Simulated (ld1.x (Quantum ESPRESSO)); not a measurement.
# An ultrasoft potential for beryllium, from input to tests

Do these settings give a usable potential? It is generated, then checked for transferability, scattering, ghosts and hardness.

The numbers are computed with ld1.x (Quantum ESPRESSO) 7.5 (PBE, scalar-relativistic, spin-unpolarised reference atom).

**1. Starting point**

The settings as typed:

* element: beryllium (Be, Z = 4)
* type: ultrasoft
* frozen core: [He]
* valence charge: 2
* reference configuration: 2s2 2p0
* partial waves: 2s (bound): rcut 1.50, rcutus 1.80 bohr; 2s channel at 2.9 Ry: rcut 1.50, rcutus 1.80 bohr; 2p (bound, empty): rcut 3.95, rcutus 4.65 bohr; 2p channel at 0.6 Ry: rcut 3.95, rcutus 4.65 bohr; 3d channel at -0.2 Ry: rcut 3.55, rcutus 5.90 bohr; 3d channel at 2.1 Ry: rcut 3.55, rcutus 5.90 bohr
* local potential: all-electron potential smoothed inside 2.05 bohr (lloc = -1)
* core correction: not asked for
* augmentation charge: PSQ, radius 1.25 bohr

An earlier all-electron run gives the scale for the radii.

All-electron outer shells of the reference configuration (PBE, scalar-relativistic, ld1.x):

| shell | level (eV) | outermost node (bohr) | outermost maximum (bohr) |
| --- | --- | --- | --- |
| 1s | -106.21 | – | 0.27 |
| 2s | -5.61 | 0.59 | 2.04 |
| 2p | -2.02 | – | 2.28 |

**2. Generating the potential**

The input, Be.in:

```
 &input
   title='Be', zed=4., rel=1, dft='PBE', iswitch=3,
   config='[He] 2s2 2p0 3d-2',
   nld=3, rlderiv=6.40, eminld=-2.0, emaxld=5.0, deld=0.02
 /
 &inputp
   pseudotype=3, tm=.true., lloc=-1, rcloc=2.05,
   nlcc=.false.,
   which_augfun='PSQ', rmatch_augfun=1.25,
   file_pseudopw='Be.UPF', file_wfcaegen='ae.wfc', file_wfcncgen='nc.wfc', file_beta='beta', file_chi='chi', file_wfcusgen='us.wfc'
 /
6
2S  1  0   2.00   0.00  1.50  1.80  0.0
2S  1  0   0.00   2.90  1.50  1.80  0.0
2P  2  1   0.00   0.00  3.95  4.65  0.0
2P  2  1   0.00   0.60  3.95  4.65  0.0
3D  3  2  -2.00  -0.20  3.55  5.90  0.0
3D  3  2  -2.00   2.10  3.55  5.90  0.0
 &test
   configts(1)='2s2 2p0'
 /
```

On the command line:

```bash
$ ld1.x < Be.in > Be.out
```

Output in Be.out (without the banner and most projector matrices):

```text
     Program LD1 v.7.5
     --------------------------- All-electron run ----------------------------

     Be
     scalar relativistic calculation

     atomic number is  4.00
     dft =PBE   lsd =0 sic =0 latt =0  beta=0.20 tr2=1.0E-14
     Exchange-correlation= PBE
                           (   1   4   3   4   0   0   0)
     mesh =1041 r(mesh) = 100.85720 a.u. xmin = -7.00 dx = 0.01250
     1 Ry =  13.60569312 eV, c = 137.03599908

     n l     nl                  e(Ry)          e(Ha)          e(eV)
     1 0     1S 1( 2.00)        -7.8065        -3.9033      -106.2130
     2 0     2S 1( 2.00)        -0.4123        -0.2062        -5.6098
     2 1     2P 1( 0.00)        -0.1484        -0.0742        -2.0185

     final scf error:  5.8E-15 reached in  21 iterations

     Etot =     -29.265949 Ry,     -14.632974 Ha,    -398.183518 eV

     Ekin =      29.133169 Ry,      14.566584 Ha,     396.376955 eV
     Encl =     -67.300390 Ry,     -33.650195 Ha,    -915.668457 eV
     Eh   =      14.340977 Ry,       7.170488 Ha,     195.118930 eV
     Exc  =      -5.439704 Ry,      -2.719852 Ha,     -74.010946 eV

     normalization and overlap integrals

     s(1S/1S) =  1.000000  <r> =   0.4208  <r2> =    0.2416  r(max) =   0.2661
     s(2S/2S) =  1.000000  <r> =   2.6034  <r2> =    8.1460  r(max) =   2.0415
     s(2P/2P) =  1.000000  <r> =   3.2186  <r2> =   13.2412  r(max) =   2.2846

     ------------------------ End of All-electron run ------------------------

     --------------------- Generating US pseudopotential ---------------------

      Generating local potential from pseudized AE potential:
      Matching radius rcloc =   2.0500

      Local pseudo, rcloc= 2.042 Estimated cut-off energy=     5.63 Ry
      Wfc-us  2S rcutus= 1.802  Estimated cut-off energy=    13.30 Ry
      Wfc-us  2S rcutus= 1.802  Estimated cut-off energy=    22.04 Ry
      Wfc-us  2P rcutus= 4.659  Estimated cut-off energy=     3.70 Ry
      Wfc-us  2P rcutus= 4.659  Estimated cut-off energy=     3.44 Ry
      Wfc-us  3D rcutus= 5.834  Estimated cut-off energy=     6.37 Ry
      Wfc-us  3D rcutus= 5.834  Estimated cut-off energy=     5.61 Ry

     Q pseudized with Bessel functions
     Expected ecutrho=     237.2593 due to l1=  2   l2=  2

     ------------------- End of pseudopotential generation -------------------

     [... the all-electron block is printed once more ...]


     Computing logarithmic derivative in   6.40754
     Computing logarithmic derivative in   6.40754
     Computing the partial wave expansion
     R is outside the sphere for l=    0 j= 0.00
     R is outside the sphere for l=    0 j= 0.00
     R is outside the sphere for l=    1 j= 0.00
     R is outside the sphere for l=    1 j= 0.00
     R is outside the sphere for l=    2 j= 0.00
     R is outside the sphere for l=    2 j= 0.00

     ---------------------- Testing the pseudopotential ----------------------

     Be
     scalar relativistic calculation

     atomic number is  4.00   valence charge is  2.00
     dft =PBE   lsd =0 sic =0 latt =0  beta=0.20 tr2=1.0E-14
     mesh =1041 r(mesh) = 100.85720 xmin = -7.00 dx = 0.01250

     n l     nl             e AE (Ry)        e PS (Ry)    De AE-PS (Ry)
     1 0     2S   1( 2.00)       -0.41231       -0.41231        0.00000
     2 1     2P   1( 0.00)       -0.14836       -0.14836        0.00000

     eps = 3.7E-16  iter =  3

     Etot =     -29.265949 Ry,     -14.632974 Ha,    -398.183518 eV
     Etotps =    -1.999409 Ry,      -0.999705 Ha,     -27.203348 eV

     Ekin =       0.620014 Ry,       0.310007 Ha,       8.435722 eV
     Encl =      -3.629642 Ry,      -1.814821 Ha,     -49.383795 eV
     Ehrt =       1.394431 Ry,       0.697216 Ha,      18.972206 eV
     Ecxc =      -0.766973 Ry,      -0.383487 Ha,     -10.435201 eV
     Epseu=       0.382760 Ry,       0.191380 Ha,       5.207721 eV

     ---------------------- End of pseudopotential test ----------------------
```

Wall time 0.89 s (1 thread of Neoverse-V1, shared host). This counts the later configuration tests of the new file too.

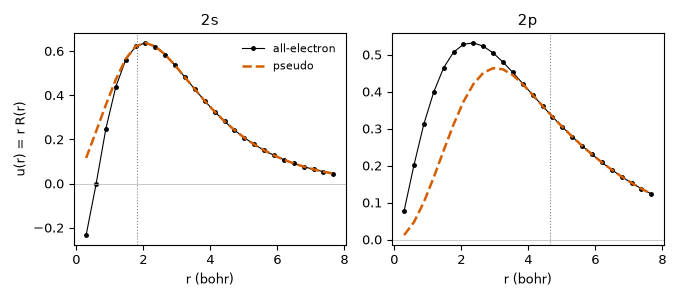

Bound waves of the atom and their pseudo partners (2s, 2p), with the matching radii dotted. The curves join 26 sampled radii.

**3. Testing the new file in other configurations**

The input, Be.test.in:

```
 &input
   title='Be', zed=4., rel=1, dft='PBE', iswitch=2,
   config='[He] 2s2 2p0 3d-2'
 /
 &test
   file_pseudo='Be.UPF', nconf=6,
   configts(1)='2s2 2p0',
   configts(2)='2s1 2p0',
   configts(3)='2s1.5 2p0',
   configts(4)='2s1 2p1',
   configts(5)='2s0 2p1',
   configts(6)='2s0 2p2'
 /
```

On the command line:

```bash
$ ld1.x < Be.test.in > Be.test.out
```

Be.test.out, the pseudopotential blocks:

```text
     ---------------------- Testing the pseudopotential ----------------------

     Be
     scalar relativistic calculation

     atomic number is  4.00   valence charge is  2.00
     dft =PBE   lsd =0 sic =0 latt =0  beta=0.20 tr2=1.0E-14
     mesh =1041 r(mesh) = 100.85720 xmin = -7.00 dx = 0.01250

     n l     nl             e AE (Ry)        e PS (Ry)    De AE-PS (Ry)
     1 0     2S   1( 2.00)       -0.41231       -0.41231        0.00000
     2 1     2P   1( 0.00)       -0.14836       -0.14836        0.00000

     eps = 3.8E-16  iter =  3

     Etot =     -29.265949 Ry,     -14.632974 Ha,    -398.183519 eV
     Etotps =    -1.999409 Ry,      -0.999705 Ha,     -27.203348 eV

     Ekin =       0.620014 Ry,       0.310007 Ha,       8.435722 eV
     Encl =      -3.629642 Ry,      -1.814821 Ha,     -49.383795 eV
     Ehrt =       1.394431 Ry,       0.697216 Ha,      18.972206 eV
     Ecxc =      -0.766973 Ry,      -0.383487 Ha,     -10.435201 eV
     Epseu=       0.382760 Ry,       0.191380 Ha,       5.207721 eV

     ---------------------- End of pseudopotential test ----------------------

     ---------------------- Testing the pseudopotential ----------------------

     Be
     scalar relativistic calculation

     atomic number is  4.00   valence charge is  2.00
     dft =PBE   lsd =0 sic =0 latt =0  beta=0.20 tr2=1.0E-14
     mesh =1041 r(mesh) = 100.85720 xmin = -7.00 dx = 0.01250

     n l     nl             e AE (Ry)        e PS (Ry)    De AE-PS (Ry)
     1 0     2S   1( 1.00)       -1.00697       -1.00499       -0.00198
     2 1     2P   1( 0.00)       -0.71855       -0.71435       -0.00420

     eps = 1.2E-15  iter = 18

     Etot =     -28.563987 Ry,     -14.281994 Ha,    -388.632847 eV
     Etotps =    -1.297998 Ry,      -0.648999 Ha,     -17.660165 eV
     dEtot_ae =       0.701961 Ry
     dEtot_ps =       0.701411 Ry,   Delta E=       0.000550 Ry

     Ekin =       0.405278 Ry,       0.202639 Ha,       5.514089 eV
     Encl =      -1.994402 Ry,      -0.997201 Ha,     -27.135223 eV
     Ehrt =       0.392681 Ry,       0.196340 Ha,       5.342692 eV
     Ecxc =      -0.353541 Ry,      -0.176771 Ha,      -4.810171 eV
     Epseu=       0.251986 Ry,       0.125993 Ha,       3.428448 eV

     ---------------------- End of pseudopotential test ----------------------

     ---------------------- Testing the pseudopotential ----------------------

     Be
     scalar relativistic calculation

     atomic number is  4.00   valence charge is  2.00
     dft =PBE   lsd =0 sic =0 latt =0  beta=0.20 tr2=1.0E-14
     mesh =1041 r(mesh) = 100.85720 xmin = -7.00 dx = 0.01250

     n l     nl             e AE (Ry)        e PS (Ry)    De AE-PS (Ry)
     1 0     2S   1( 1.50)       -0.69809       -0.69773       -0.00035
     2 1     2P   1( 0.00)       -0.41669       -0.41595       -0.00074

     eps = 1.8E-15  iter = 11

     Etot =     -28.989532 Ry,     -14.494766 Ha,    -394.422676 eV
     Etotps =    -1.723054 Ry,      -0.861527 Ha,     -23.443337 eV
     dEtot_ae =       0.276417 Ry
     dEtot_ps =       0.276356 Ry,   Delta E=       0.000061 Ry

     Ekin =       0.537208 Ry,       0.268604 Ha,       7.309081 eV
     Encl =      -2.864736 Ry,      -1.432368 Ha,     -38.976720 eV
     Ehrt =       0.836903 Ry,       0.418451 Ha,      11.386639 eV
     Ecxc =      -0.564281 Ry,      -0.282140 Ha,      -7.677429 eV
     Epseu=       0.331853 Ry,       0.165927 Ha,       4.515092 eV

     ---------------------- End of pseudopotential test ----------------------

     ---------------------- Testing the pseudopotential ----------------------

     Be
     scalar relativistic calculation

     atomic number is  4.00   valence charge is  2.00
     dft =PBE   lsd =0 sic =0 latt =0  beta=0.20 tr2=1.0E-14
     mesh =1041 r(mesh) = 100.85720 xmin = -7.00 dx = 0.01250

     n l     nl             e AE (Ry)        e PS (Ry)    De AE-PS (Ry)
     1 0     2S   1( 1.00)       -0.45311       -0.45078       -0.00233
     2 1     2P   1( 1.00)       -0.18631       -0.18802        0.00171

     eps = 9.9E-16  iter = 16

     Etot =     -29.000445 Ry,     -14.500222 Ha,    -394.571149 eV
     Etotps =    -1.735751 Ry,      -0.867875 Ha,     -23.616089 eV
     dEtot_ae =       0.265504 Ry
     dEtot_ps =       0.263659 Ry,   Delta E=       0.001846 Ry

     Ekin =       0.617770 Ry,       0.308885 Ha,       8.405184 eV
     Encl =      -3.499352 Ry,      -1.749676 Ha,     -47.611112 eV
     Ehrt =       1.302089 Ry,       0.651045 Ha,      17.715824 eV
     Ecxc =      -0.711044 Ry,      -0.355522 Ha,      -9.674243 eV
     Epseu=       0.554787 Ry,       0.277393 Ha,       7.548257 eV

     ---------------------- End of pseudopotential test ----------------------

     ---------------------- Testing the pseudopotential ----------------------

     Be
     scalar relativistic calculation

     atomic number is  4.00   valence charge is  2.00
     dft =PBE   lsd =0 sic =0 latt =0  beta=0.20 tr2=1.0E-14
     mesh =1041 r(mesh) = 100.85720 xmin = -7.00 dx = 0.01250

     n l     nl             e AE (Ry)        e PS (Ry)    De AE-PS (Ry)
     1 0     2S   1( 0.00)       -1.01051       -1.00858       -0.00193
     2 1     2P   1( 1.00)       -0.72432       -0.73032        0.00600  !

     eps = 4.1E-16  iter = 10

     Etot =     -28.276661 Ry,     -14.138331 Ha,    -384.723579 eV
     Etotps =    -1.014235 Ry,      -0.507117 Ha,     -13.799367 eV
     dEtot_ae =       0.989287 Ry
     dEtot_ps =       0.985174 Ry,   Delta E=       0.004113 Ry

     Ekin =       0.306206 Ry,       0.153103 Ha,       4.166140 eV
     Encl =      -1.998111 Ry,      -0.999055 Ha,     -27.185683 eV
     Ehrt =       0.379520 Ry,       0.189760 Ha,       5.163632 eV
     Ecxc =      -0.334938 Ry,      -0.167469 Ha,      -4.557067 eV
     Epseu=       0.633089 Ry,       0.316544 Ha,       8.613611 eV

     ---------------------- End of pseudopotential test ----------------------

     ---------------------- Testing the pseudopotential ----------------------

     Be
     scalar relativistic calculation

     atomic number is  4.00   valence charge is  2.00
     dft =PBE   lsd =0 sic =0 latt =0  beta=0.20 tr2=1.0E-14
     mesh =1041 r(mesh) = 100.85720 xmin = -7.00 dx = 0.01250

     n l     nl             e AE (Ry)        e PS (Ry)    De AE-PS (Ry)
     1 0     2S   1( 0.00)       -0.48384       -0.47734       -0.00649  !
     2 1     2P   1( 2.00)       -0.21601       -0.21676        0.00075

     eps = 2.3E-16  iter = 10

     Etot =     -28.732990 Ry,     -14.366495 Ha,    -390.932239 eV
     Etotps =    -1.474102 Ry,      -0.737051 Ha,     -20.056180 eV
     dEtot_ae =       0.532959 Ry
     dEtot_ps =       0.525307 Ry,   Delta E=       0.007652 Ry

     Ekin =       0.604933 Ry,       0.302466 Ha,       8.230531 eV
     Encl =      -3.405269 Ry,      -1.702635 Ha,     -46.331046 eV
     Ehrt =       1.235987 Ry,       0.617993 Ha,      16.816458 eV
     Ecxc =      -0.673993 Ry,      -0.336996 Ha,      -9.170136 eV
     Epseu=       0.764240 Ry,       0.382120 Ha,      10.398013 eV

     ---------------------- End of pseudopotential test ----------------------
```

Energies count from the reference configuration 2s2 2p0; the error is all-electron less pseudo.

| valence configuration | charge | ΔE all-electron (eV) | error AE − PS (meV) |
| --- | --- | --- | --- |
| 2s1 2p0 | +1 | 9.551 | +7.5 |
| 2s1.5 2p0 | +0.5 | 3.761 | +0.8 |
| 2s1 2p1 | 0 | 3.612 | +25 |
| 2s0 2p1 | +1 | 13.460 | +56 |
| 2s0 2p2 | 0 | 7.251 | +104 |

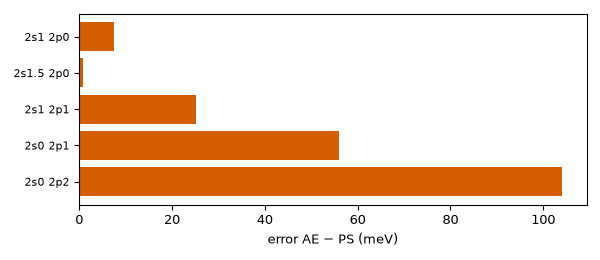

Error of the potential in each test configuration.

**4. Scattering by logarithmic derivatives**

Taken from the files of the generation run. The phase is arctan(r·u′/u) with u = r·R, unwrapped, with energies in Ry. A pole is an energy at which the radial function vanishes at the test radius. The pseudo phase is shifted by a multiple of π to meet the all-electron one at the reference energy. Levels narrower than the energy grid can be missing from the poles. Left out: d, where the overlap operator is not positive , so their phases aren't trusted. The last column is the largest difference on the grid between −1 and +1 Ry.

```tsv
channel	radius (bohr)	reference (Ry)	poles AE	poles PS	window around the reference with phases within 0.05 rad (Ry)	largest difference near zero (rad)
s	6.41	-0.41	-0.40, 0.52, 1.88, 3.81	-0.40, 0.52, 1.88, 3.80	below 4.9	0.000
p	6.41	-0.15	-0.11, 0.65, 1.90, 3.66	-0.11, 0.65, 1.79, 3.63	below 1.1	0.010
```

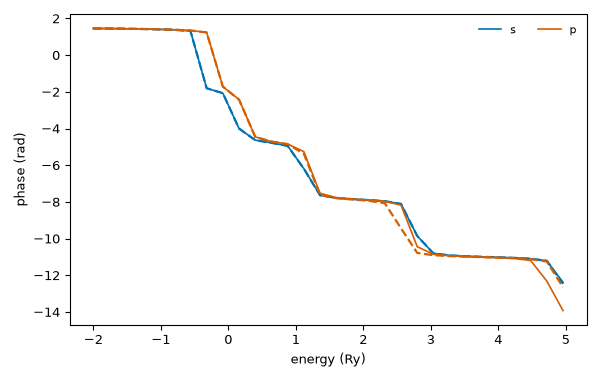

All-electron (solid) and pseudo (dashed) phases against energy.

**5. Cutoff and ghost test in a Bessel basis**

This step uses the generator's waves and projectors in a separate script. Basis: spherical Bessel functions vanishing at 20 bohr, q² up to the cutoff; potential fixed at the reference.

No cutoffs are read. The overlap operator is not positive in d (lowest eigenvalue -0.053), so the test is not defined there. The ghost test is not conclusive.

**6. Outcome**

| quantity | value |
| --- | --- |
| cutoffs | not determined |
| bound ghosts | not determined |
| largest test error (AE − PS) | +104 meV, for 2s0 2p2 |
| largest phase difference near zero energy, channels read | 0.010 rad |
| lowest eigenvalue of the overlap (Bessel basis) | -0.053 (d) |
| density cutoff estimated by the generator | 237 Ry |

In words: The overlap operator is not positive definite in d, so a plane-wave run would break down once the basis is large enough. The worst unpolarised test, 2s0 2p2, is off by 104 meV on 7.3 eV; by total energies transferability rates as poor. No cutoffs are read. Ghosts could not be judged. Near zero energy the phases of the channels with partial waves that could be evaluated agree within 0.010 rad.
